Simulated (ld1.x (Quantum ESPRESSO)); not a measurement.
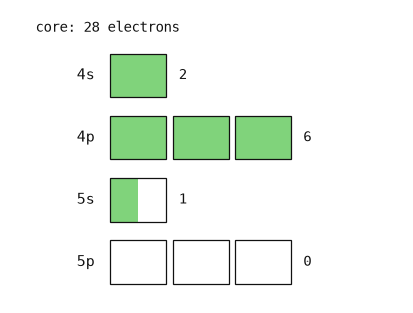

Figure 1. The valence shells of the reference configuration: a box for each of the 2l + 1 orbitals, shaded by the share of the shell that is filled, with the electron count at the right.

Pseudopotential generation for Rb (part 1 of 2)

System: rubidium (Rb, Z = 37), core [Ar] 3d10, reference valence 4s2 4p6 5s1 5p0, valence charge 9.
Method: PAW potential, PBE, scalar-relativistic, made with ld1.x (Quantum ESPRESSO) 7.5.

## Input file
```
 &input
   title='Rb', zed=37., rel=1, dft='PBE', iswitch=3,
   config='[Kr] 4d-2 5s1 5p0',
   nld=3, rlderiv=3.95, eminld=-4.0, emaxld=5.0, deld=0.02
 /
 &inputp
   pseudotype=3, lpaw=.true., tm=.true., lloc=-1, rcloc=1.55,
   nlcc=.true., rcore=1.90,
   which_augfun='BESSEL', rmatch_augfun=2.20,
   file_pseudopw='Rb.UPF', file_wfcaegen='ae.wfc', file_wfcncgen='nc.wfc', file_beta='beta', file_chi='chi', file_wfcusgen='us.wfc'
 /
6
4S  1  0   2.00   0.00  1.90  2.00  0.0
5S  2  0   1.00   0.00  1.90  2.00  0.0
4P  2  1   6.00   0.00  3.35  3.65  0.0
5P  3  1   0.00   0.00  3.35  3.65  0.0
4D  3  2  -2.00  -0.15  2.70  3.15  0.0
4D  3  2  -2.00   0.95  2.70  3.15  0.0
 &test
   configts(1)='4s2 4p6 5s1 5p0'
 /
```

## Input of the test run
```
 &input
   title='Rb', zed=37., rel=1, dft='PBE', iswitch=2,
   config='[Kr] 4d-2 5s1 5p0'
 /
 &test
   file_pseudo='Rb.UPF', nconf=6,
   configts(1)='4s2 4p6 5s1 5p0',
   configts(2)='4s2 4p6 5s0 5p0',
   configts(3)='4s2 4p6 5s0.5 5p0',
   configts(4)='4s2 4p6 5s0 5p1',
   configts(5)='4s1 4p6 5s1 5p0',
   configts(6)='4s2 4p5 5s1 5p0'
 /
```

Hardware: 1 CPU thread, shared host.

Command:
```bash
ld1.x < Rb.in > Rb.out
```

## The program's output
```
     Program LD1 v.7.5
     --------------------------- All-electron run ----------------------------

     Rb
     scalar relativistic calculation

     atomic number is 37.00
     dft =PBE   lsd =0 sic =0 latt =0  beta=0.20 tr2=1.0E-14
     Exchange-correlation= PBE
                           (   1   4   3   4   0   0   0)
     mesh =1219 r(mesh) = 100.89517 a.u. xmin = -7.00 dx = 0.01250
     1 Ry =  13.60569312 eV, c = 137.03599908

     n l     nl                  e(Ry)          e(Ha)          e(eV)
     1 0     1S 1( 2.00)     -1104.9653      -552.4827    -15033.8190
     2 0     2S 1( 2.00)      -147.6027       -73.8014     -2008.2376
     2 1     2P 1( 6.00)      -130.8456       -65.4228     -1780.2446
     3 0     3S 1( 2.00)       -21.9027       -10.9513      -298.0010
     3 1     3P 1( 6.00)       -16.5281        -8.2640      -224.8757
     4 0     4S 1( 2.00)        -2.3441        -1.1720       -31.8931
     4 1     4P 1( 6.00)        -1.1733        -0.5867       -15.9639
     3 2     3D 1(10.00)        -7.6412        -3.8206      -103.9637
     5 0     5S 1( 1.00)        -0.1640        -0.0820        -2.2314
     5 1     5P 1( 0.00)        -0.0550        -0.0275        -0.7488

     final scf error:  3.4E-15 reached in  35 iterations

     Etot =   -5962.397269 Ry,   -2981.198635 Ha,  -81122.547526 eV

     Ekin =    6106.474080 Ry,    3053.237040 Ha,   83082.812402 eV
     Encl =  -14369.272565 Ry,   -7184.636283 Ha, -195503.912926 eV
     Eh   =    2501.730071 Ry,    1250.865036 Ha,   34037.771627 eV
     Exc  =    -201.328856 Ry,    -100.664428 Ha,   -2739.218628 eV

     normalization and overlap integrals

     s(1S/1S) =  1.000000  <r> =   0.0403  <r2> =    0.0022  r(max) =   0.0264
     s(2S/2S) =  1.000000  <r> =   0.1778  <r2> =    0.0373  r(max) =   0.1498
     s(2P/2P) =  1.000000  <r> =   0.1551  <r2> =    0.0294  r(max) =   0.1196
     s(3S/3S) =  1.000000  <r> =   0.5106  <r2> =    0.2994  r(max) =   0.4500
     s(3P/3P) =  1.000000  <r> =   0.5188  <r2> =    0.3145  r(max) =   0.4444
     s(4S/4S) =  1.000000  <r> =   1.4556  <r2> =    2.4173  r(max) =   1.2543
     s(4P/4P) =  1.000000  <r> =   1.7265  <r2> =    3.4651  r(max) =   1.4213
     s(3D/3D) =  1.000000  <r> =   0.5253  <r2> =    0.3382  r(max) =   0.3922
     s(5S/5S) =  1.000000  <r> =   5.2464  <r2> =   31.6785  r(max) =   4.3780
     s(5P/5P) =  1.000000  <r> =   7.6044  <r2> =   66.9191  r(max) =   6.2126

     ------------------------ End of All-electron run ------------------------

     --------------------- Generating PAW atomic setup --------------------

      Generating local potential from pseudized AE potential:
      Matching radius rcloc =   1.5500

      Local pseudo, rcloc= 1.551 Estimated cut-off energy=    10.27 Ry

      Computing core charge for nlcc:

       r > 1.92 : true rho core
       r < 1.92 : rho core = a sin(br)/r    a=   0.04  b=   1.50

      Integrated core pseudo-charge :   0.06
      Wfc-us  4S rcutus= 1.992  Estimated cut-off energy=    13.09 Ry
      Wfc-us  5S rcutus= 1.992  Estimated cut-off energy=    24.07 Ry
      Wfc-us  4P rcutus= 3.629  Estimated cut-off energy=     6.66 Ry
      Wfc-us  5P rcutus= 3.629  Estimated cut-off energy=    12.59 Ry
      Wfc-us  4D rcutus= 3.124  Estimated cut-off energy=    10.90 Ry
      Wfc-us  4D rcutus= 3.124  Estimated cut-off energy=    17.33 Ry

     Required augmentation: BESSEL   radius:    2.200000
     Suggested rho cutoff for augmentation:  20.49 Ry

     Estimated PAW energy = -239.853567 Ryd

     The PAW screened D coefficients
     6.78244     1.78839     0.00000     0.00000     0.00000     0.00000
     1.78839     0.47309     0.00000     0.00000     0.00000     0.00000
     0.00000     0.00000    -0.73641     0.44393     0.00000     0.00000
     0.00000     0.00000     0.44393     0.47992     0.00000     0.00000
     0.00000     0.00000     0.00000     0.00000     0.00044     0.02599
     0.00000     0.00000     0.00000     0.00000     0.02599     0.08509

     The PAW descreened D coefficients (US)
     4.42086     1.10397     0.00000     0.00000     0.00000     0.00000
     1.10397     0.28156     0.00000     0.00000     0.00000     0.00000
     0.00000     0.00000     5.31638    -0.82084     0.00000     0.00000
     0.00000     0.00000    -0.82084    -1.53325     0.00000     0.00000
     0.00000     0.00000     0.00000     0.00000     0.23199     0.41177
     0.00000     0.00000     0.00000     0.00000     0.41177     0.73405

     ------------------- End of pseudopotential generation -------------------

     --------------------------- All-electron run ----------------------------

     Rb
     scalar relativistic calculation

     atomic number is 37.00
     dft = SLA  PW   PBX  PBC   lsd =0 sic =0 latt =0  beta=0.20 tr2=1.0E-14
     Exchange-correlation=  SLA  PW   PBX  PBC
                           (   1   4   3   4   0   0   0)
     mesh =1219 r(mesh) = 100.89517 a.u. xmin = -7.00 dx = 0.01250
     1 Ry =  13.60569312 eV, c = 137.03599908

     n l     nl                  e(Ry)          e(Ha)          e(eV)
     1 0     1S 1( 2.00)     -1104.9653      -552.4827    -15033.8190
     2 0     2S 1( 2.00)      -147.6027       -73.8014     -2008.2376
     2 1     2P 1( 6.00)      -130.8456       -65.4228     -1780.2446
     3 0     3S 1( 2.00)       -21.9027       -10.9513      -298.0010
     3 1     3P 1( 6.00)       -16.5281        -8.2640      -224.8757
     4 0     4S 1( 2.00)        -2.3441        -1.1720       -31.8931
     4 1     4P 1( 6.00)        -1.1733        -0.5867       -15.9639
     3 2     3D 1(10.00)        -7.6412        -3.8206      -103.9637
     5 0     5S 1( 1.00)        -0.1640        -0.0820        -2.2314
     5 1     5P 1( 0.00)        -0.0550        -0.0275        -0.7488

     final scf error:  3.4E-15 reached in  35 iterations

     Etot =   -5962.397269 Ry,   -2981.198635 Ha,  -81122.547526 eV

     Ekin =    6106.474080 Ry,    3053.237040 Ha,   83082.812402 eV
     Encl =  -14369.272565 Ry,   -7184.636283 Ha, -195503.912926 eV
     Eh   =    2501.730071 Ry,    1250.865036 Ha,   34037.771627 eV
     Exc  =    -201.328856 Ry,    -100.664428 Ha,   -2739.218628 eV

     normalization and overlap integrals

     s(1S/1S) =  1.000000  <r> =   0.0403  <r2> =    0.0022  r(max) =   0.0264
     s(2S/2S) =  1.000000  <r> =   0.1778  <r2> =    0.0373  r(max) =   0.1498
     s(2P/2P) =  1.000000  <r> =   0.1551  <r2> =    0.0294  r(max) =   0.1196
     s(3S/3S) =  1.000000  <r> =   0.5106  <r2> =    0.2994  r(max) =   0.4500
     s(3P/3P) =  1.000000  <r> =   0.5188  <r2> =    0.3145  r(max) =   0.4444
     s(4S/4S) =  1.000000  <r> =   1.4556  <r2> =    2.4173  r(max) =   1.2543
     s(4P/4P) =  1.000000  <r> =   1.7265  <r2> =    3.4651  r(max) =   1.4213
     s(3D/3D) =  1.000000  <r> =   0.5253  <r2> =    0.3382  r(max) =   0.3922
     s(5S/5S) =  1.000000  <r> =   5.2464  <r2> =   31.6785  r(max) =   4.3780
     s(5P/5P) =  1.000000  <r> =   7.6044  <r2> =   66.9191  r(max) =   6.2126

     ------------------------ End of All-electron run ------------------------

     Computing logarithmic derivative in   3.93673
     Computing logarithmic derivative in   3.93673
     Computing the partial wave expansion
     R is outside the sphere for l=    0 j= 0.00
     R is outside the sphere for l=    0 j= 0.00
     R is outside the sphere for l=    1 j= 0.00
     R is outside the sphere for l=    1 j= 0.00
     R is outside the sphere for l=    2 j= 0.00
     R is outside the sphere for l=    2 j= 0.00

     ---------------------- Testing the pseudopotential ----------------------

     Rb
     scalar relativistic calculation

     atomic number is 37.00   valence charge is  9.00
     dft = SLA  PW   PBX  PBC   lsd =0 sic =0 latt =0  beta=0.20 tr2=1.0E-14
     mesh =1219 r(mesh) = 100.89517 xmin = -7.00 dx = 0.01250

     n l     nl             e AE (Ry)        e PS (Ry)    De AE-PS (Ry)
     1 0     4S   1( 2.00)       -2.34410       -2.34409       -0.00001
     2 1     4P   1( 6.00)       -1.17332       -1.17331       -0.00001
     2 0     5S   1( 1.00)       -0.16400       -0.16400       -0.00000
     3 1     5P   1( 0.00)       -0.05503       -0.05503        0.00000

     eps = 2.6E-15  iter =  6

     Etot =   -5962.397269 Ry,   -2981.198635 Ha,  -81122.547526 eV
     Etotps =  -239.853556 Ry,    -119.926778 Ha,   -3263.373872 eV

     Ekin =      75.340047 Ry,      37.670024 Ha,    1025.053563 eV
     Encl =    -152.482769 Ry,     -76.241384 Ha,   -2074.633756 eV
     Ehrt =      38.618056 Ry,      19.309028 Ha,     525.425412 eV
     Ecxc =    -201.328890 Ry,    -100.664445 Ha,   -2739.219092 eV
     (Ecc =      -0.017709 Ry,      -0.008854 Ha,      -0.240939 eV)

     ---------------------- End of pseudopotential test ----------------------
```

## Output of the test run (extracts)
```
     ---------------------- Testing the pseudopotential ----------------------

     Rb
     scalar relativistic calculation

     atomic number is 37.00   valence charge is  9.00
     dft =SLA  PW   PBX  PBC   lsd =0 sic =0 latt =0  beta=0.20 tr2=1.0E-14
     mesh =1219 r(mesh) = 100.89517 xmin = -7.00 dx = 0.01250

     n l     nl             e AE (Ry)        e PS (Ry)    De AE-PS (Ry)
     1 0     4S   1( 2.00)       -2.34410       -2.34409       -0.00001
     2 1     4P   1( 6.00)       -1.17332       -1.17331       -0.00001
     2 0     5S   1( 1.00)       -0.16400       -0.16400       -0.00000
     3 1     5P   1( 0.00)       -0.05503       -0.05503        0.00000

     eps = 2.6E-15  iter =  6

     Etot =   -5962.397269 Ry,   -2981.198635 Ha,  -81122.547526 eV
     Etotps =  -239.853556 Ry,    -119.926778 Ha,   -3263.373872 eV

     Ekin =      75.340047 Ry,      37.670024 Ha,    1025.053564 eV
     Encl =    -152.482769 Ry,     -76.241384 Ha,   -2074.633756 eV
     Ehrt =      38.618056 Ry,      19.309028 Ha,     525.425413 eV
     Ecxc =    -201.328890 Ry,    -100.664445 Ha,   -2739.219092 eV
     (Ecc =      -0.017709 Ry,      -0.008854 Ha,      -0.240939 eV)

     ---------------------- End of pseudopotential test ----------------------

     ---------------------- Testing the pseudopotential ----------------------

     Rb
     scalar relativistic calculation

     atomic number is 37.00   valence charge is  9.00
     dft =SLA  PW   PBX  PBC   lsd =0 sic =0 latt =0  beta=0.20 tr2=1.0E-14
     mesh =1219 r(mesh) = 100.89517 xmin = -7.00 dx = 0.01250

     n l     nl             e AE (Ry)        e PS (Ry)    De AE-PS (Ry)
     1 0     4S   1( 2.00)       -2.76580       -2.75720       -0.00860  !
     2 1     4P   1( 6.00)       -1.59127       -1.58491       -0.00637  !
     2 0     5S   1( 0.00)       -0.44447       -0.44405       -0.00043
     3 1     5P   1( 0.00)       -0.26435       -0.27141        0.00707  !

     eps = 2.3E-15  iter = 16

     Etot =   -5962.091956 Ry,   -2981.045978 Ha,  -81118.393519 eV
     Etotps =  -239.548467 Ry,    -119.774233 Ha,   -3259.222925 eV
     dEtot_ae =       0.305314 Ry
     dEtot_ps =       0.305089 Ry,   Delta E=       0.000225 Ry

     Ekin =      75.440510 Ry,      37.720255 Ha,    1026.420434 eV
     Encl =    -148.967047 Ry,     -74.483523 Ha,   -2026.799927 eV
     Ehrt =      35.128986 Ry,      17.564493 Ha,     477.954205 eV
     Ecxc =    -201.150916 Ry,    -100.575458 Ha,   -2736.797637 eV
     (Ecc =      -0.017709 Ry,      -0.008854 Ha,      -0.240939 eV)

     ---------------------- End of pseudopotential test ----------------------

     ---------------------- Testing the pseudopotential ----------------------

     Rb
     scalar relativistic calculation

     atomic number is 37.00   valence charge is  9.00
     dft =SLA  PW   PBX  PBC   lsd =0 sic =0 latt =0  beta=0.20 tr2=1.0E-14
     mesh =1219 r(mesh) = 100.89517 xmin = -7.00 dx = 0.01250

     n l     nl             e AE (Ry)        e PS (Ry)    De AE-PS (Ry)
     1 0     4S   1( 2.00)       -2.53975       -2.53655       -0.00320
     2 1     4P   1( 6.00)       -1.36772       -1.36538       -0.00234
     2 0     5S   1( 0.50)       -0.30291       -0.30270       -0.00022
     3 1     5P   1( 0.00)       -0.16522       -0.16570        0.00048

     eps = 1.8E-15  iter = 14

     Etot =   -5962.281266 Ry,   -2981.140633 Ha,  -81120.969215 eV
     Etotps =  -239.737597 Ry,    -119.868798 Ha,   -3261.796173 eV
     dEtot_ae =       0.116004 Ry
     dEtot_ps =       0.115959 Ry,   Delta E=       0.000045 Ry

     Ekin =      75.377730 Ry,      37.688865 Ha,    1025.566267 eV
     Encl =    -150.826070 Ry,     -75.413035 Ha,   -2052.093229 eV
     Ehrt =      36.949603 Ry,      18.474801 Ha,     502.724954 eV
     Ecxc =    -201.238859 Ry,    -100.619430 Ha,   -2737.994165 eV
     (Ecc =      -0.017709 Ry,      -0.008854 Ha,      -0.240939 eV)

     ---------------------- End of pseudopotential test ----------------------

     ---------------------- Testing the pseudopotential ----------------------

     Rb
     scalar relativistic calculation

     atomic number is 37.00   valence charge is  9.00
     dft =SLA  PW   PBX  PBC   lsd =0 sic =0 latt =0  beta=0.20 tr2=1.0E-14
     mesh =1219 r(mesh) = 100.89517 xmin = -7.00 dx = 0.01250

     n l     nl             e AE (Ry)        e PS (Ry)    De AE-PS (Ry)
     1 0     4S   1( 2.00)       -2.45002       -2.44744       -0.00258
     2 1     4P   1( 6.00)       -1.27704       -1.27303       -0.00401
     2 0     5S   1( 0.00)       -0.21400       -0.21183       -0.00217
     3 1     5P   1( 1.00)       -0.09887       -0.09846       -0.00041

     eps = 6.3E-15  iter = 30

     Etot =   -5962.285541 Ry,   -2981.142770 Ha,  -81121.027377 eV
     Etotps =  -239.742494 Ry,    -119.871247 Ha,   -3261.862802 eV
     dEtot_ae =       0.111729 Ry
     dEtot_ps =       0.111062 Ry,   Delta E=       0.000667 Ry

     Ekin =      74.833714 Ry,      37.416857 Ha,    1018.164548 eV
     Encl =    -151.081975 Ry,     -75.540987 Ha,   -2055.574988 eV
     Ehrt =      37.753151 Ry,      18.876575 Ha,     513.657782 eV
     Ecxc =    -201.247384 Ry,    -100.623692 Ha,   -2738.110143 eV
     (Ecc =      -0.017709 Ry,      -0.008854 Ha,      -0.240939 eV)

     ---------------------- End of pseudopotential test ----------------------
```

(Continued in part 2.) Outcome of the run: generated, but the overlap operator is not positive, so unusable.

Run time: the run behind this needed 2.4 s of wall time on one thread (processor not recorded).
